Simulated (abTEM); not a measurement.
# WO₂ seen along [001] in a scanning transmission electron microscope

WO₂ in the tetragonal space group P4₂/mnm, a = 5.007 Å and c = 2.689 Å. Multislice simulation (abTEM) with 200 keV electrons focused to a probe of 25 mrad half-angle, through 32 Å of crystal along [001], averaged over 2 snapshots of vibrating atoms. The potential is that of free atoms plus the change by bonding from a PBE density from GPAW (a 550 eV cutoff and 4 × 4 × 7 k-points). The annular bright-field detector collects from 12 to 25 mrad. Symbols in the lower left quarter mark the atom columns.

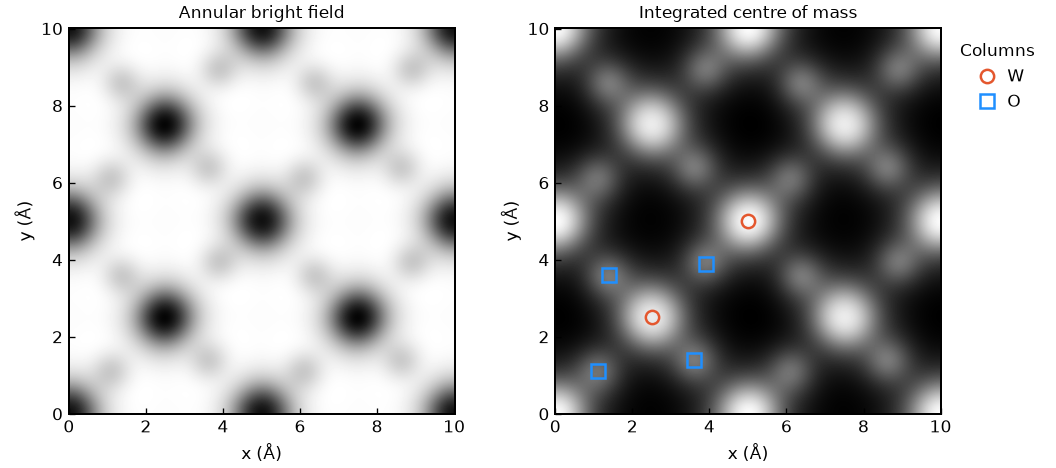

In the annular bright field atoms are dark: the W column lies about 63 % under the open gap and O about 14 %. The integrated centre-of-mass signal is built from the deflection of the beam and is bright on the atoms; here the W column is the brightest and O the faintest of the columns.

The run says nothing on whether this crystal structure is the stable one.

Run time: 23 s on 1 thread of AMD EPYC 7B13 (Zen 3), shared host (abTEM, STEM image, WO2).
